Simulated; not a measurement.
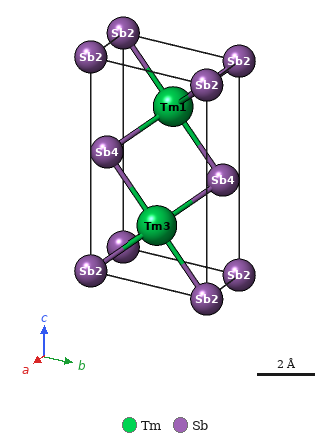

Figure 1. The input geometry (ball-and-stick view of the reduced cell, seen slightly off an axis; atoms are numbered from 1 in the order of the input). An atom can appear more than once, as a periodic image. Near neighbours in the periodic cell (some may lie outside the picture): Tm has 6 Sb at 3.12 Å; Sb has 6 Tm at 3.12 Å.

**Single-point calculation of TmSb (part 1 of 2)**

- system: TmSb (4 atoms in the cell)
- method: DFT PBE, scalar-relativistic, plane waves, PAW

The run did not end well. It belongs to a series of runs on one base structure; here: strain e6 = +0.02, atoms carried along. Figures and captions count atoms from 1; the log counts them from 0 in places.

Input:
```yaml
crystal:
  lattice:
    - [0.0311908757, 3.1190875676, 3.1190875676]
    - [3.1190875676, 0.0311908757, 3.1190875676]
    - [6.3005568865, 6.3005568865, 0.0]
  atoms:
    - { symbol: Tm, position: [0.5, 0.5, 0.25], spin: 1.58 }
    - { symbol: Sb, position: [0.0, 0.0, 0.0] }
    - { symbol: Tm, position: [0.5, 0.5, 0.75], spin: -1.58 }
    - { symbol: Sb, position: [0.0, 0.0, 0.5] }
basis:
  ecutwfc: 420
  ecutrho_ratio: 4
kpoints:
  mp_grid: { grid: [10, 10, 5] }
hamiltonian:
  xc: pbe
scf:
  occupations: { method: gaussian, width: 0.05 }
output:
  forces: true
  stress: true
  eigenvalues: true
  populations: true
magnetization:
  spin_polarized: true
```

Hardware: 4 threads of Intel Xeon (Granite Rapids), 32 GiB of memory available, shared host.

Launch command:
```bash
dft run input.yaml --threads 4 --pin off --max-ram 7168MiB --backend cpu --events-out ev --progress --plain --runs-dir out
```

The program's output:
```
Tm: projections on atomic orbitals take those of the free atom [Kr 4d10] 4f13 5s2 5p6 5d0 6s2, of charge +0.00 (hamiltonian.pseudopotentials.projection_atoms); the dataset's partial waves leave at most 2.0e-4 of an orbital's norm unspanned inside its sphere
Engine: dft, x86_64-unknown-linux-gnu
Pseudopotentials: kind: paw
Pseudopotential: Tm, paw, valence charge 23, recommended cutoff 420 eV (normal), Tm.paw
Pseudopotential: Sb, paw, valence charge 15, recommended cutoff 420 eV (normal), Sb.paw
Functional definition: PBE
  parameter kappa = 0.804
  parameter beta = 0.06672455060314922
  exchange = pbe_x(kappa = kappa, mu = beta*pi^2/3)
  correlation = pbe_c(beta = beta)
Crystal: 4 atoms, lattice volume = 121.367 Å³
Basis set: ecut = 420 eV, 2397 PW (Γ), exchange–correlation on 60×60×120 points (8 copies of the dense FFT grid, shifted against one another)
Bands: 48, of which v1, the nominal top of the filled ones, is band 38 counted from 1 (37 counted from 0)
Symmetry: 4 space group operations
Space group: C2/m (ITA 12), of the structure as read, at distance tolerance 5.0e-5 Å
Magnetic group: BNS 12.63 (UNI 70), of the structure as read, at distance tolerance 5.0e-5 Å
k-points: 141 of 500
Non-local potential: Tm, projectors of the file, l = 0: 3, l = 1: 2, l = 2: 2, l = 3: 3
Non-local potential: Sb, projectors of the file, l = 0: 2, l = 1: 2, l = 2: 2, l = 3: 2
PAW form: soft (Blöchl's): semilocal exchange-correlation on the pseudo side does not see the compensation charge
PAW one-centre angular grid: Tm, 590 points (default); XC on 64 Gauss nodes
PAW one-centre angular grid: Sb, 590 points (default); XC on 64 Gauss nodes
Initial density: superposition of atomic densities (chi_scale 0.1, normalization cell, long waves kept (reshape's long-wave potential 0.00 eV rms))
Starting moments: Σ|m| = 3.16 μB on 2 of 4 sites
Starting magnetic order: antiferromagnet; a translation exchanges its spin sublattices: spin-degenerate at every k-point
Initial wavefunctions: pseudopotential atomic-orbital guess
Functional: x = pbe(κ = 0.804, μ = 0.2195149727645171), c = pbe(β = 0.06672455060314922)
```

The PBE single point behind this (4 atoms in its input) was stopped at its time limit after 2.6 min of wall time on 4 threads of Intel Xeon 6975P-C (Granite Rapids). The machine was shared with other jobs. The program was a development build.
